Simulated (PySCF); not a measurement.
# C₆N₆Ta (-3): ligand-field states

Aim: compute the ligand-field states of C₆N₆Ta (-3).

Computed with PySCF 2.14.0 and routines of our own; the level stands in each step. Atoms count from 0.

## 1. The starting structure

13 atoms, charge -3, states of the metal's open shell are computed; geometry from: model geometry, bond lengths from ionic radii.

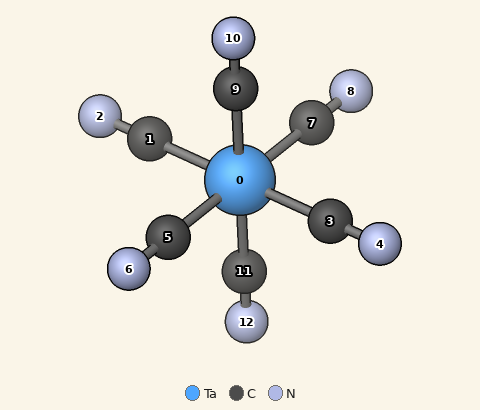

The starting geometry (tantalum blue, carbon dark grey, nitrogen light blue); sticks join atoms by distance alone.

## 2. Ligand-field states: state-averaged CASSCF in water

Job settings and geometry (Å):

```
{"job": {"kind": "lf", "basis": {"metal": "x2c-TZVPall", "ligand": "x2c-SVPall"}, "nevpt": true, "solvent": "water"}, "charge": -3, "metal": "Ta", "open_shell": "d2"}
Ta     0.000000     0.000000     0.000000
C      0.000000     0.000000     2.120000
N      0.000000     0.000000     3.285000
C      0.000000     0.000000    -2.120000
N      0.000000     0.000000    -3.285000
C      2.120000     0.000000     0.000000
N      3.285000     0.000000     0.000000
C     -2.120000     0.000000     0.000000
N     -3.285000     0.000000     0.000000
C      0.000000     2.120000     0.000000
N      0.000000     3.285000     0.000000
C     -0.000000    -2.120000     0.000000
N     -0.000000    -3.285000     0.000000
```

With the program's defaults for keys left out, this is: state-averaged CASSCF of the metal d shell, SC-NEVPT2 on the averaged canonical orbitals, state-interaction spin-orbit coupling.

Launch:

```bash
> OMP_NUM_THREADS=1 python lf_run.py task.json out
```

One launch serves the whole session: the jobs run in the order shown.

Standard output:

```text
basis functions 249, electrons 154, active (2e, 5o)
stage 1: DIIS on the effective Fock matrix, level shift 0.30
cycle   1  E = -15994.1833936395  dE = -1.599e+04  max|g| = 1.144e+01
cycle   2  E = -15842.7584244293  dE =  1.514e+02  max|g| = 1.794e+01
cycle   3  E = -14989.0594451244  dE =  8.537e+02  max|g| = 2.911e+01
cycle   4  E = -15884.2959080610  dE = -8.952e+02  max|g| = 1.773e+01
cycle   5  E = -15895.4129315795  dE = -1.112e+01  max|g| = 1.687e+01
cycle   6  E = -15909.8642151664  dE = -1.445e+01  max|g| = 1.610e+01
cycle   7  E = -15908.2791181934  dE =  1.585e+00  max|g| = 1.540e+01
cycle   8  E = -15910.2042515658  dE = -1.925e+00  max|g| = 1.525e+01
cycle   9  E = -15923.5490124984  dE = -1.334e+01  max|g| = 1.476e+01
cycle  10  E = -15936.5050731570  dE = -1.296e+01  max|g| = 1.453e+01
cycle  11  E = -15944.7326085905  dE = -8.228e+00  max|g| = 1.390e+01
...
cycle  95  E = -16155.8548356699  dE = -3.361e-07  max|g| = 9.092e-05
cycle  96  E = -16155.8548359159  dE = -2.460e-07  max|g| = 7.460e-05
cycle  97  E = -16155.8548361352  dE = -2.193e-07  max|g| = 7.528e-05
cycle  98  E = -16155.8548362835  dE = -1.484e-07  max|g| = 6.721e-05
cycle  99  E = -16155.8548363913  dE = -1.078e-07  max|g| = 6.106e-05
cycle 100  E = -16155.8548364550  dE = -6.372e-08  max|g| = 4.371e-05
cycle 101  E = -16155.8548364849  dE = -2.988e-08  max|g| = 2.147e-05
cycle 102  E = -16155.8548364961  dE = -1.124e-08  max|g| = 1.539e-05
cycle 103  E = -16155.8548365013  dE = -5.122e-09  max|g| = 1.045e-05
cycle 104  E = -16155.8548365045  dE = -3.236e-09  max|g| = 1.039e-05
cycle 105  E = -16155.8548365062  dE = -1.713e-09  max|g| = 6.007e-06
converged average energy = -16155.8548365062

 mult deg   label        CASSCF/cm-1   NEVPT2/cm-1
   3   1   3F                  0.0           0.0
   3   1   3F                380.9         182.0
   3   1   3F                306.3         189.8
   1   1   1G               5295.4        3527.6
   1   1   1G               5688.9        3713.4
   1   1   1G               5525.4        3723.3
   1   1   1G               6498.3        4589.2
   1   1   1G               6598.1        4737.6
   1   1   1A1g            14449.4        8878.5
   3   1   3P              36238.2       42874.4
   3   1   3F              36295.2       42876.2
   1   1   1G              36595.2       43015.0
   3   1   3P              36457.3       43076.8
   1   1   1D              36541.0       43098.3
   1   1   1G              36769.4       43199.6
   3   1   3F              39478.4       45752.3
   1   1   1G              40989.2       45833.0
   3   1   3P              39268.5       45834.3
   3   1   3F              40690.7       45878.3
   1   1   1G              43785.7       46195.3
   1   1   1G              43178.8       46283.9
   1   1   1A1g           108058.5       77212.0
   1   1   1D              97236.4       79258.6
   3   1   3A2g            95932.5       80129.5
   1   1   1D             106054.3       83064.5

spin-orbit levels / cm-1
      0.00  x1  3F 0.68 3F 0.21 3F 0.08
     19.47  x1  3F 0.54 3F 0.42 1G 0.04
     47.36  x1  3F 0.55 3F 0.42
    103.59  x1  3F 0.48 3F 0.48 1G 0.04
    129.68  x1  3F 0.55 3F 0.41
   1469.61  x1  3F 0.56 3F 0.44
   1471.59  x1  3F 0.56 3F 0.44
   1559.02  x1  3F 0.50 3F 0.50
   1728.27  x1  3F 0.34 3F 0.34 3F 0.27
   4459.57  x1  1G 0.96
   4634.87  x1  1G 0.96
   4645.07  x1  1G 0.96
   5482.65  x1  1G 0.97
   5625.35  x1  1G 0.97
  10022.46  x1  1A1g 0.95
  42984.03  x1  3P 0.51 3F 0.49
  42984.04  x1  3P 0.51 3F 0.49
  43037.24  x1  3F 0.69 1G 0.24 3P 0.08
  43048.12  x1  3P 0.71 3P 0.16 1D 0.12
  43115.09  x1  3P 0.62 3F 0.20 3P 0.18
  43157.23  x1  3P 0.56 1G 0.42
  43188.91  x1  1G 0.58 3F 0.21 3P 0.20
  43199.51  x1  1D 0.52 3P 0.48
  44951.04  x1  3P 0.38 3P 0.31 3F 0.31
  44996.28  x1  3P 0.36 1G 0.34 3F 0.29
  44999.99  x1  1G 0.41 3P 0.29 3F 0.29
  45024.64  x1  1D 0.36 3P 0.35 3P 0.29
  45886.95  x1  3F 0.68 1G 0.16 3P 0.15
  45892.16  x1  3F 0.67 3P 0.25 3F 0.08
  45916.58  x1  3F 0.61 3F 0.38
```

Run time: 2.8 min. Hardware: 1 thread of Arm Neoverse V1, shared host; peak memory 0.84 GiB.

Warnings kept with the result: an active orbital is not mainly the metal shell; spin Hamiltonian not valid, low-lying orbital states.

An active orbital is only 0 % metal, under the run's own bar for a metal shell, so levels, ζ, ground spin and magnetism of this run may not be those of the metal's shell and are not read here.

## 3. Ligand-field states: state-averaged CASSCF (bond length × 0.92) in water

Job settings and geometry (Å):

```
{"job": {"kind": "lf", "basis": {"metal": "x2c-TZVPall", "ligand": "x2c-SVPall"}, "nevpt": true, "solvent": "water", "reuse": true}, "charge": -3, "metal": "Ta", "open_shell": "d2"}
Ta     0.000000     0.000000     0.000000
C      0.000000     0.000000     1.950400
N      0.000000     0.000000     3.115400
C      0.000000     0.000000    -1.950400
N      0.000000     0.000000    -3.115400
C      1.950400     0.000000     0.000000
N      3.115400     0.000000     0.000000
C     -1.950400     0.000000     0.000000
N     -3.115400     0.000000     0.000000
C      0.000000     1.950400     0.000000
N      0.000000     3.115400     0.000000
C     -0.000000    -1.950400     0.000000
N     -0.000000    -3.115400     0.000000
```

Method: state-averaged CASSCF of the metal d shell, SC-NEVPT2 on the averaged canonical orbitals, state-interaction spin-orbit coupling.

Standard output:

```text
basis functions 249, electrons 154, active (2e, 5o)
start from the orbitals of the previous structure
stage 1: DIIS on the effective Fock matrix, level shift 0.30
cycle   1  E = -16114.8910221978  dE = -1.611e+04  max|g| = 3.713e+02
cycle   2  E = -16150.4445059645  dE = -3.555e+01  max|g| = 1.425e+00
cycle   3  E = -16152.5960136996  dE = -2.152e+00  max|g| = 7.096e-01
cycle   4  E = -16153.8615554322  dE = -1.266e+00  max|g| = 1.847e-01
cycle   5  E = -16154.0229067721  dE = -1.614e-01  max|g| = 1.573e-01
cycle   6  E = -16154.1793826729  dE = -1.565e-01  max|g| = 3.121e-01
cycle   7  E = -16154.2038104156  dE = -2.443e-02  max|g| = 5.039e-01
cycle   8  E = -16154.2152053213  dE = -1.139e-02  max|g| = 7.476e-01
cycle   9  E = -16154.2391783940  dE = -2.397e-02  max|g| = 8.785e-01
cycle  10  E = -16154.3178797087  dE = -7.870e-02  max|g| = 8.698e-01
...
cycle  45  E = -16155.6573021827  dE = -2.394e-06  max|g| = 2.747e-04
cycle  46  E = -16155.6573032819  dE = -1.099e-06  max|g| = 2.193e-04
cycle  47  E = -16155.6573037593  dE = -4.773e-07  max|g| = 1.517e-04
cycle  48  E = -16155.6573038940  dE = -1.347e-07  max|g| = 6.993e-05
cycle  49  E = -16155.6573039357  dE = -4.167e-08  max|g| = 4.973e-05
cycle  50  E = -16155.6573039548  dE = -1.907e-08  max|g| = 3.771e-05
cycle  51  E = -16155.6573039649  dE = -1.016e-08  max|g| = 2.654e-05
cycle  52  E = -16155.6573039708  dE = -5.884e-09  max|g| = 1.405e-05
cycle  53  E = -16155.6573039744  dE = -3.576e-09  max|g| = 1.215e-05
cycle  54  E = -16155.6573039779  dE = -3.536e-09  max|g| = 1.096e-05
cycle  55  E = -16155.6573039809  dE = -2.987e-09  max|g| = 9.215e-06
converged average energy = -16155.6573039809

 mult deg   label        CASSCF/cm-1   NEVPT2/cm-1
   3   1   3F                  0.0           0.0
   3   1   3F                353.3         171.9
   3   1   3F                350.2         218.9
   1   1   1G               4069.7        2699.4
   1   1   1G               4416.6        2873.4
   1   1   1G               4368.3        2911.7
   1   1   1G               6129.1        3956.2
   1   1   1G               6341.9        4162.8
   1   1   1A1g            12306.9        7419.7
   3   1   3F              34997.0       40460.4
   3   1   3P              34986.7       40504.4
   1   1   1G              35284.1       40650.2
   3   1   3P              35248.6       40673.5
   1   1   1D              35208.9       40686.0
   1   1   1G              35533.4       40793.5
   3   1   3F              40551.5       45572.9
   1   1   1G              41931.9       45578.5
   3   1   3F              41609.6       45584.5
   1   1   1G              44109.2       45666.0
   3   1   3P              40403.4       45716.7
   1   1   1G              43846.9       45969.7
   1   1   1D              89559.6       73441.0
   3   1   3A2g            89817.5       76139.9
   1   1   1D             101738.3       78970.6
   1   1   1G             104756.0       81366.1

spin-orbit levels / cm-1
      0.00  x1  3F 0.67 3F 0.24 3F 0.05
     31.09  x1  3F 0.57 3F 0.37 1G 0.04
     51.58  x1  3F 0.56 3F 0.40
    114.01  x1  3F 0.49 3F 0.46 1G 0.05
    152.09  x1  3F 0.55 3F 0.39
   1188.99  x1  3F 0.57 3F 0.43
   1214.24  x1  3F 0.59 3F 0.41
   1292.71  x1  3F 0.52 3F 0.48
   1427.61  x1  3F 0.36 3F 0.34 3F 0.26
   3450.31  x1  1G 0.95
   3613.38  x1  1G 0.96
   3649.44  x1  1G 0.96
   4662.15  x1  1G 0.97
   4861.36  x1  1G 0.98
   8320.66  x1  1A1g 0.95
  40561.84  x1  3F 0.57 3P 0.42
  40562.24  x1  3F 0.55 3P 0.45
  40603.65  x1  3F 0.72 1G 0.17 3P 0.11
  40639.07  x1  3P 0.71 3P 0.16 1D 0.13
  40687.84  x1  3P 0.60 3P 0.26 3F 0.13
  40743.33  x1  3P 0.52 1G 0.48
  40758.04  x1  1G 0.57 3P 0.26 3F 0.17
  40762.97  x1  1D 0.51 3P 0.49
  42155.44  x1  3P 0.39 3P 0.31 3F 0.30
  42203.99  x1  3P 0.37 1G 0.36 3F 0.28
  42204.83  x1  1G 0.43 3P 0.29 3F 0.28
  42228.70  x1  1D 0.36 3P 0.35 3P 0.29
  45656.73  x1  3F 0.52 1G 0.48
  45659.57  x1  3F 0.53 3F 0.47
  45659.68  x1  3F 0.52 3F 0.48
```

Wall time 97 s (1 thread of Arm Neoverse V1, shared host); peak memory 0.83 GiB.

Warnings kept with the result: an active orbital is not mainly the metal shell; spin Hamiltonian not valid, low-lying orbital states.

An active orbital is only 0 % metal, under the run's own bar for a metal shell, so levels, ζ, ground spin and magnetism of this run may not be those of the metal's shell and are not read here.

## 4. Ligand-field states: state-averaged CASSCF (bond length × 0.95) in water

Job settings and geometry (Å):

```
{"job": {"kind": "lf", "basis": {"metal": "x2c-TZVPall", "ligand": "x2c-SVPall"}, "nevpt": true, "solvent": "water", "reuse": true}, "charge": -3, "metal": "Ta", "open_shell": "d2"}
Ta     0.000000     0.000000     0.000000
C      0.000000     0.000000     2.014000
N      0.000000     0.000000     3.179000
C      0.000000     0.000000    -2.014000
N      0.000000     0.000000    -3.179000
C      2.014000     0.000000     0.000000
N      3.179000     0.000000     0.000000
C     -2.014000     0.000000     0.000000
N     -3.179000     0.000000     0.000000
C      0.000000     2.014000     0.000000
N      0.000000     3.179000     0.000000
C     -0.000000    -2.014000     0.000000
N     -0.000000    -3.179000     0.000000
```

Level: state-averaged CASSCF of the metal d shell, SC-NEVPT2 on the averaged canonical orbitals, state-interaction spin-orbit coupling.

Standard output:

```text
basis functions 249, electrons 154, active (2e, 5o)
start from the orbitals of the previous structure
stage 1: DIIS on the effective Fock matrix, level shift 0.30
cycle   1  E = -16135.7573083671  dE = -1.614e+04  max|g| = 2.953e+02
cycle   2  E = -16153.3475277874  dE = -1.759e+01  max|g| = 6.114e-01
cycle   3  E = -16153.5454562769  dE = -1.979e-01  max|g| = 4.603e-01
cycle   4  E = -16153.8622767459  dE = -3.168e-01  max|g| = 1.358e-01
cycle   5  E = -16154.0667411254  dE = -2.045e-01  max|g| = 2.142e-01
cycle   6  E = -16154.1621931466  dE = -9.545e-02  max|g| = 3.217e-01
cycle   7  E = -16154.2255462560  dE = -6.335e-02  max|g| = 3.662e-01
cycle   8  E = -16154.4150067349  dE = -1.895e-01  max|g| = 4.339e-01
cycle   9  E = -16154.7163265378  dE = -3.013e-01  max|g| = 4.530e-01
cycle  10  E = -16154.8873245364  dE = -1.710e-01  max|g| = 2.713e-01
...
cycle  28  E = -16155.7570103894  dE = -1.289e-07  max|g| = 5.241e-05
cycle  29  E = -16155.7570104563  dE = -6.699e-08  max|g| = 3.770e-05
cycle  30  E = -16155.7570105027  dE = -4.641e-08  max|g| = 3.203e-05
cycle  31  E = -16155.7570105400  dE = -3.725e-08  max|g| = 2.871e-05
cycle  32  E = -16155.7570105686  dE = -2.863e-08  max|g| = 2.833e-05
cycle  33  E = -16155.7570105856  dE = -1.700e-08  max|g| = 1.844e-05
cycle  34  E = -16155.7570105939  dE = -8.247e-09  max|g| = 1.221e-05
cycle  35  E = -16155.7570105980  dE = -4.155e-09  max|g| = 1.196e-05
cycle  36  E = -16155.7570106009  dE = -2.887e-09  max|g| = 1.139e-05
cycle  37  E = -16155.7570106036  dE = -2.656e-09  max|g| = 1.063e-05
cycle  38  E = -16155.7570106064  dE = -2.861e-09  max|g| = 9.590e-06
converged average energy = -16155.7570106064

 mult deg   label        CASSCF/cm-1   NEVPT2/cm-1
   3   1   3F                  0.0           0.0
   3   1   3F                367.9         179.8
   3   1   3F                325.7         211.3
   1   1   1G               4511.3        2987.0
   1   1   1G               4880.3        3170.6
   1   1   1G               4776.0        3196.4
   1   1   1G               6210.6        4189.8
   1   1   1G               6365.8        4375.3
   1   1   1A1g            13009.6        7944.7
   3   1   3F              35270.4       41074.3
   3   1   3P              35230.1       41101.7
   1   1   1G              35532.7       41234.9
   3   1   3P              35479.4       41295.6
   1   1   1D              35466.1       41296.0
   1   1   1G              35760.3       41406.6
   3   1   3F              39920.7       45318.6
   1   1   1G              41511.3       45363.1
   3   1   3F              41180.4       45391.6
   3   1   3P              39723.4       45445.3
   1   1   1G              44095.9       45552.0
   1   1   1G              43636.3       45778.9
   1   1   1D              92049.3       75450.4
   3   1   3A2g            91474.7       77208.8
   1   1   1D             102270.8       79828.1
   1   1   1G             104855.3       80844.0

spin-orbit levels / cm-1
      0.00  x1  3F 0.68 3F 0.23 3F 0.06
     27.52  x1  3F 0.56 3F 0.40 1G 0.04
     51.01  x1  3F 0.56 3F 0.42
    112.52  x1  3F 0.49 3F 0.46 1G 0.05
    146.83  x1  3F 0.55 3F 0.39
   1290.79  x1  3F 0.57 3F 0.43
   1306.66  x1  3F 0.58 3F 0.42
   1390.38  x1  3F 0.51 3F 0.49
   1536.72  x1  3F 0.35 3F 0.34 3F 0.26
   3802.13  x1  1G 0.95
   3974.64  x1  1G 0.96
   3999.32  x1  1G 0.96
   4961.64  x1  1G 0.97
   5140.23  x1  1G 0.98
   8931.41  x1  1A1g 0.95
  41177.44  x1  3F 0.54 3P 0.46
  41177.55  x1  3F 0.53 3P 0.47
  41222.32  x1  3F 0.70 1G 0.22 3P 0.08
  41251.00  x1  3P 0.71 3P 0.14 1D 0.14
  41312.10  x1  3P 0.61 3P 0.23 3F 0.16
  41357.18  x1  3P 0.55 1G 0.44
  41377.63  x1  1G 0.57 3P 0.24 3F 0.19
  41388.27  x1  1D 0.50 3P 0.50
  42908.90  x1  3P 0.39 3P 0.31 3F 0.30
  42952.24  x1  3P 0.37 1G 0.34 3F 0.28
  42954.27  x1  1G 0.43 3P 0.29 3F 0.28
  42980.89  x1  1D 0.36 3P 0.36 3P 0.28
  45427.90  x1  3F 0.61 1G 0.37
  45437.10  x1  3F 0.66 3F 0.28 3P 0.06
  45442.22  x1  3F 0.57 3F 0.42
```

It took 72 s on 1 thread of Arm Neoverse V1, shared host; peak memory 0.83 GiB.

Warnings kept with the result: an active orbital is not mainly the metal shell; spin Hamiltonian not valid, low-lying orbital states.

An active orbital is only 0 % metal, under the run's own bar for a metal shell, so levels, ζ, ground spin and magnetism of this run may not be those of the metal's shell and are not read here.

## 5. Ligand-field states: state-averaged CASSCF (bond length × 0.98) in water

Job settings and geometry (Å):

```
{"job": {"kind": "lf", "basis": {"metal": "x2c-TZVPall", "ligand": "x2c-SVPall"}, "nevpt": true, "solvent": "water", "reuse": true}, "charge": -3, "metal": "Ta", "open_shell": "d2"}
Ta     0.000000     0.000000     0.000000
C      0.000000     0.000000     2.077600
N      0.000000     0.000000     3.242600
C      0.000000     0.000000    -2.077600
N      0.000000     0.000000    -3.242600
C      2.077600     0.000000     0.000000
N      3.242600     0.000000     0.000000
C     -2.077600     0.000000     0.000000
N     -3.242600     0.000000     0.000000
C      0.000000     2.077600     0.000000
N      0.000000     3.242600     0.000000
C     -0.000000    -2.077600     0.000000
N     -0.000000    -3.242600     0.000000
```

Level: state-averaged CASSCF of the metal d shell, SC-NEVPT2 on the averaged canonical orbitals, state-interaction spin-orbit coupling.

Standard output:

```text
basis functions 249, electrons 154, active (2e, 5o)
start from the orbitals of the previous structure
stage 1: DIIS on the effective Fock matrix, level shift 0.30
cycle   1  E = -16139.7196345435  dE = -1.614e+04  max|g| = 2.727e+02
cycle   2  E = -16153.5061223279  dE = -1.379e+01  max|g| = 7.210e-01
cycle   3  E = -16154.5281306459  dE = -1.022e+00  max|g| = 5.339e-01
cycle   4  E = -16153.7042492699  dE =  8.239e-01  max|g| = 2.719e-01
cycle   5  E = -16153.7905907018  dE = -8.634e-02  max|g| = 6.937e-02
cycle   6  E = -16153.8500002265  dE = -5.941e-02  max|g| = 2.725e-01
cycle   7  E = -16154.1497254995  dE = -2.997e-01  max|g| = 3.962e-01
cycle   8  E = -16154.3116834677  dE = -1.620e-01  max|g| = 2.115e-01
cycle   9  E = -16154.5092029791  dE = -1.975e-01  max|g| = 2.871e-01
cycle  10  E = -16154.8947903522  dE = -3.856e-01  max|g| = 5.692e-01
...
cycle 109  E = -16155.8245733263  dE = -2.708e-07  max|g| = 6.477e-05
cycle 110  E = -16155.8245735039  dE = -1.776e-07  max|g| = 5.228e-05
cycle 111  E = -16155.8245736361  dE = -1.323e-07  max|g| = 4.995e-05
cycle 112  E = -16155.8245737530  dE = -1.168e-07  max|g| = 3.543e-05
cycle 113  E = -16155.8245738361  dE = -8.317e-08  max|g| = 6.810e-05
cycle 114  E = -16155.8245738800  dE = -4.387e-08  max|g| = 6.236e-05
cycle 115  E = -16155.8245739041  dE = -2.414e-08  max|g| = 2.183e-05
cycle 117  E = -16155.8245739139  dE = -9.797e-09  max|g| = 1.760e-05
cycle 118  E = -16155.8245739273  dE = -1.336e-08  max|g| = 1.583e-05
cycle 119  E = -16155.8245739328  dE = -5.530e-09  max|g| = 1.898e-05
cycle 120  E = -16155.8245739432  dE = -1.033e-08  max|g| = 1.916e-05
not converged, last average energy = -16155.8245739432

 mult deg   label        CASSCF/cm-1   NEVPT2/cm-1
   3   1   3F                  0.0           0.0
   3   1   3F                  8.3           5.0
   3   1   3F                384.9         186.9
   1   1   1G               4803.9        3258.7
   1   1   1G               5211.2        3425.5
   1   1   1G               5208.3        3425.8
   1   2   1Eg              6337.2        4438.9
   1   1   1A1g            13744.3        8418.8
   3   1   3F              35531.2       41969.9
   3   1   3P              35768.7       42154.6
   3   1   3F              35767.8       42156.8
   1   1   1G              35732.2       42231.1
   1   1   1G              36069.5       42274.2
   1   1   1G              36068.8       42276.4
   3   1   3F              38720.7       45313.7
   3   1   3F              40039.3       45454.6
   3   1   3F              40079.4       45460.2
   1   1   1G              41580.9       45495.2
   1   1   1G              41516.7       45500.5
   1   1   1G              44193.4       46061.0
   1   1   1A1g           106592.7       76344.0
   3   1   3A2g            93562.9       77108.1
   1   1   1D              94701.2       77213.1
   1   1   1D             104267.5       81303.6

spin-orbit levels / cm-1
      0.00  x1  3F 0.49 3F 0.46
      0.12  x1  3F 0.48 3F 0.47
     86.58  x1  3F 0.55 3F 0.40
     89.23  x1  3F 0.54 3F 0.41
     90.54  x1  3F 0.58 3F 0.20 3F 0.17
   1353.33  x1  3F 0.50 3F 0.50
   1452.38  x1  3F 0.56 3F 0.44
   1454.57  x1  3F 0.56 3F 0.44
   1639.60  x1  3F 0.38 3F 0.29 3F 0.29
   4195.71  x1  1G 0.96
   4351.96  x1  1G 0.96
   4352.23  x1  1G 0.96
   5332.19  x1  1Eg 0.97
   5332.24  x1  1Eg 0.97
   9551.91  x1  1A1g 0.95
  42180.99  x1  3F 0.71 3P 0.15 3F 0.14
  42192.15  x1  3F 0.70 3P 0.24 1G 0.06
  42192.54  x1  3F 0.70 3F 0.24 1G 0.06
  42311.57  x1  3P 0.51 3F 0.49
  42311.58  x1  3F 0.50 3P 0.50
  42359.49  x1  1G 0.65 3F 0.18 3P 0.17
  42375.41  x1  1G 0.55 3F 0.42
  42375.70  x1  1G 0.55 3P 0.42
  44048.85  x1  3F 0.36 3P 0.35 3F 0.29
  44093.09  x1  1G 0.39 3F 0.34 3F 0.28
  44093.20  x1  1G 0.39 3P 0.34 3F 0.28
  44131.53  x1  1G 0.35 3F 0.32 3P 0.32
  45513.33  x1  3F 0.70 3F 0.16 3F 0.14
  45517.99  x1  3F 0.70 3F 0.21 1G 0.09
  45518.61  x1  3F 0.70 3F 0.19 1G 0.11
```

It took 3 min on 1 thread of Arm Neoverse V1, shared host; peak memory 0.85 GiB.

**What went wrong.** The run did not converge. Numbers from the part that failed are no properties of the molecule.

[end of part 1 of 2]
